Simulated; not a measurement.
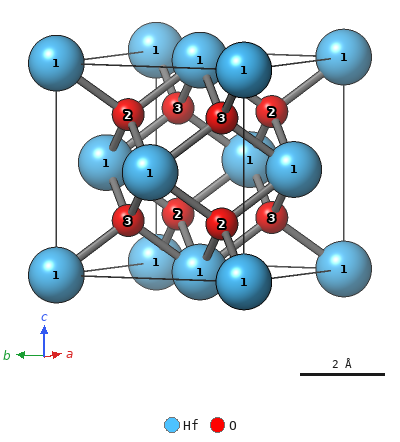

*The structure as given in the input (ball-and-stick view of the cell 4 times as large as that of the calculation, set on its symmetry axes, seen at an oblique angle; atoms are numbered from 1 in the order of the input). An atom can appear more than once, as a periodic image.*

Single-point calculation, with input and output: HfO$_{2}$

HfO$_{2}$ (Fm-3m, 3 atoms in the cell), set up with DFT, PBEsol, plane waves, PAW.

The structure was built on a prototype by a generator. The geometry comes from this level: r2SCAN.

**Input**
```yaml
crystal:
  lattice:
    - [0.0, 2.5291823194, 2.5291823194]
    - [2.5291823194, 0.0, 2.5291823194]
    - [2.5291823194, 2.5291823194, 0.0]
  atoms:
    - { symbol: Hf, position: [0.0, 0.0, 0.0] }
    - { symbol: O, position: [0.25, 0.25, 0.25] }
    - { symbol: O, position: [0.75, 0.75, 0.75] }
kpoints:
  mp_grid: { grid: [6, 6, 6] }
hamiltonian:
  xc: pbesol
scf:
  occupations: { method: fixed }
  n_extra_bands: 4
  max_iter: 84
output:
  forces: true
  stress: true
  eigenvalues: true
total_charge: 0.1
```

Machine: 4 threads of Arm Neoverse V1, 112 GiB of memory available, shared host.

Command:
```bash
dft run input.yaml --threads 4 --pin off --max-ram 3686MiB --backend cpu --events-out ev --progress --plain --runs-dir out
```

**What the program printed**
```
Error: inconsistent input (total_charge, scf.occupations.method): 0.1 gives a fractional electron count (37.900) which fixed/explicit occupations and the σ = 0 step fill (a smearing width below the step floor) cannot realise — use a smearing method with a finite width, such as fermi_dirac, or give a charge that leaves a whole count
```

**What the run reported**

- outcome: refused by the program
- space group (tolerance 0.01 Å): Fm-3m (225)

**What went wrong**

Some settings of this run were drawn to be unusual or wrong. The program refused the input: “inconsistent input (total_charge, scf.occupations.method): 0.1 gives a fractional electron count (37.900) which fixed/explicit occupations and the σ = 0 step fill (a smearing width below the step floor) cannot realise — use a smearing method with a finite width, such as fermi_dirac, or give a charge that leaves a whole count”

The run behind this (3 atoms in its input) lasted 0.17 s of wall time on 4 threads of Arm Neoverse V1. The machine was shared, and the program was a development build.
